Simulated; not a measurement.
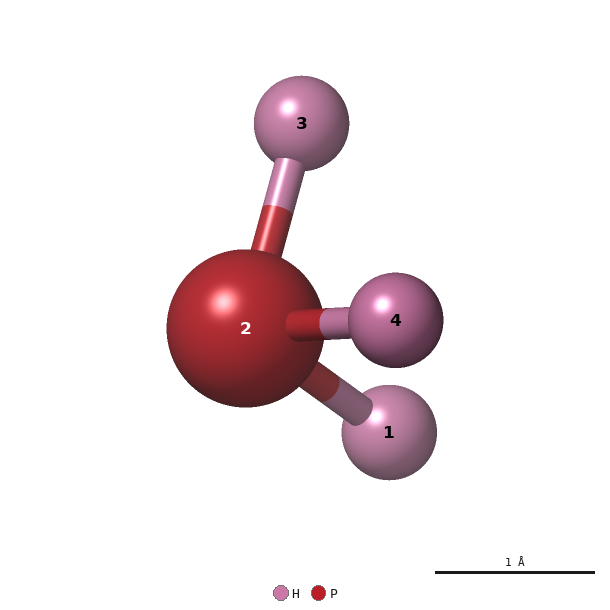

The view is orthographic, and the bar gives the scale. The computed structure is the end point of a PBE0-D4/def2-TZVP optimisation.

Write Cartesian coordinates in Å in the frame of the picture: x to the right, y up, z towards the viewer, origin at the mean of the atomic positions.

```xyz
4
PH3
H    0.35  -0.83  -0.80
P   -0.55  -0.17   0.07
H   -0.20   1.12  -0.40
H    0.39  -0.12   1.13
```

Timing: the PBE0-D4/def2-TZVP relaxation behind this (4 atoms in its input) took 3.6 s of wall time on 4 threads of AMD EPYC. The host was shared, and the program was a development build.
